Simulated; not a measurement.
# Pair distribution of 50SiO₂–25CaO–25Al₂O₃ (mol %) glass

A 50SiO₂–25CaO–25Al₂O₃ (mol %) glass at 2.69 g/cm³. The cell comes from a melt at 4000 K, run with the pair potential of Pedone and co-workers (2006) and cooled to 300 K at 60 K/ps. After that cell and atoms were relaxed with PBE. g(r) compares the number of pairs at each distance with that of a uniform spread of atoms; distances are smeared by 0.07 Å. Other pairs aren't drawn.

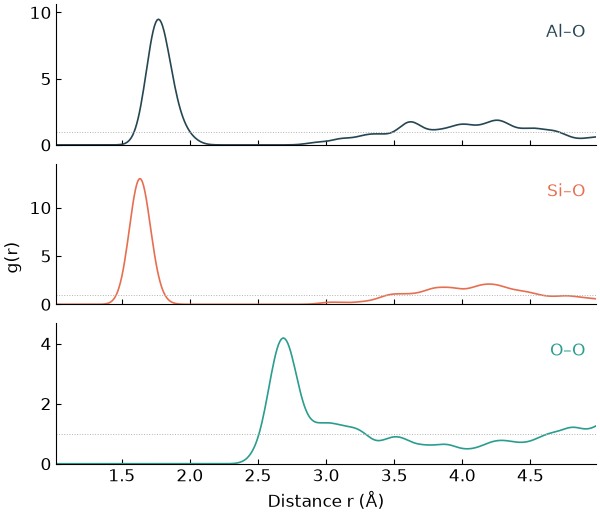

The Al–O bonds average 1.80 Å, with a spread of 0.07 Å, and no Al–O pair lies between 2.00 and 2.91 Å, so neighbours can be counted without a choice of cutoff: 4.17 for each Al atom on average. The Si–O bonds average 1.64 Å, with a spread of 0.04 Å, and no Si–O pair lies between 1.77 and 3.00 Å, so neighbours can be counted without a choice of cutoff: every Si atom has four. Real glass of this kind has fewer aluminium atoms without exactly four oxygens; some of these come from the fast quench. Beyond 5.0 Å, half the width of the box, the cell's own copies would show.

Values given without a source come from calculations.

Measured cost: 8.7 s on 8 threads of Arm Neoverse V2, shared host (cell relaxation, PBE, CaAl2Si2O8, 78 atoms, k-mesh 1×1×1, cutoff 350 eV).
